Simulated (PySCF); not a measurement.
# C$_{4}$H$_{11}$ClOSi$_{2}$: what the fields show

| atom | x (Å) | y (Å) | z (Å) |
| --- | --- | --- | --- |
| Si | 3.8179 | 0.3822 | -0.9000 |
| O | 2.4167 | -0.4110 | -0.4765 |
| Si | 1.0521 | -0.2648 | 0.4363 |
| Cl | 1.3369 | 1.3149 | 1.7645 |
| C | -0.4233 | 0.1433 | -0.6278 |
| C | -1.6905 | 0.3110 | 0.1773 |
| C | -3.0371 | 0.0986 | -0.4483 |
| C | -2.5139 | -0.8873 | 0.5554 |
| H | 4.5351 | -0.4728 | -1.8854 |
| H | 3.4945 | 1.6986 | -1.5263 |
| H | 4.6779 | 0.5985 | 0.2989 |
| H | 0.8797 | -1.4990 | 1.2429 |
| H | -0.5363 | -0.6650 | -1.3721 |
| H | -0.1868 | 1.0591 | -1.1980 |
| H | -1.6348 | 1.1037 | 0.9313 |
| H | -3.8576 | 0.7578 | -0.1530 |
| H | -3.0631 | -0.2059 | -1.4987 |
| H | -2.1905 | -1.8666 | 0.1898 |
| H | -2.9691 | -0.9121 | 1.5488 |

Geometry: PBE0-D3(BJ)/def2-SVP.

Theory: CAM-B3LYP/def2-SVPD, SCF density, gas phase (PySCF 2.14.0).

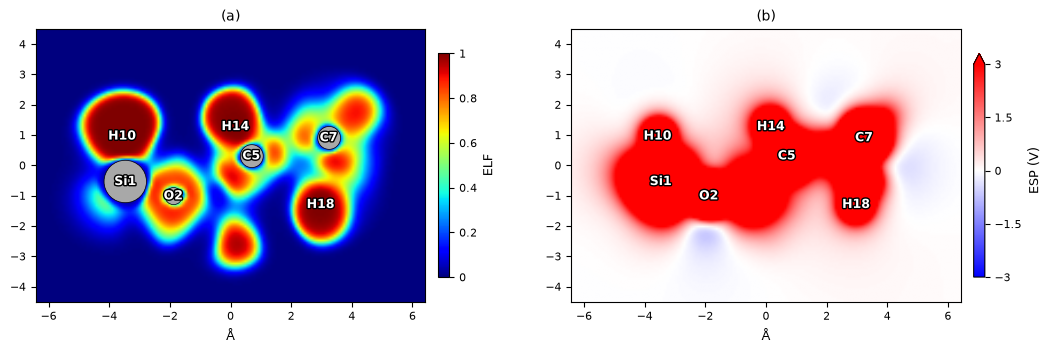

Figure 1. (a) electron localisation function; (b) molecular electrostatic potential on the plane of atoms O2, Si1 and H10. Grey discs cover the atomic cores in the ELF map.

Question: Interpret the plot.

Answer: The plane passes through Si, O, C and H nuclei. Si–O (1.66 Å): the ELF peaks at about 0.85 between the atoms; a polar covalent bond. C–H (1.10 Å): the ELF climbs to about 1 towards the hydrogen, as it does in any bond to H (an ordinary covalent bond to hydrogen). Si–H (1.49 Å): the ELF climbs to about 1 towards the hydrogen. The ELF also peaks beside O2, away from the bonds: lone-pair regions. In this plane, outside the dense part of the molecule, the potential is most negative (−0.7 V) near O2.

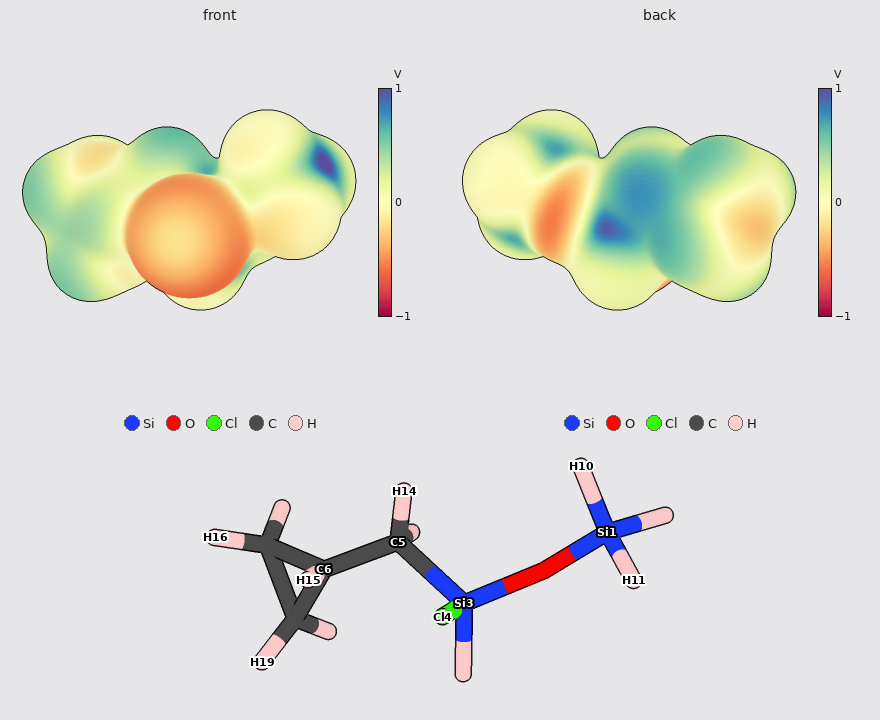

Figure 2. The electrostatic potential painted on the density surface at 0.001 e/bohr³, seen from the front and from behind; red is negative and blue positive. The bare structure is drawn below in the same view.

Question: Where is the surface potential most negative and most positive?

Answer: The most negative region (about −0.6 V) lies over O2 and Cl4, the most positive (about +0.9 V) over Si1 and Si3.

Question: What dipole moment does the calculation give?

Answer: Its dipole moment is 1.57 D.

Cost: the TDDFT CAM-B3LYP/def2-SVPD run behind this (19 atoms in its input) took 6.7 min of wall time on one thread of Intel Xeon 6975P-C, with a peak memory of 1.3 GiB. The host was shared, so the time is rough.
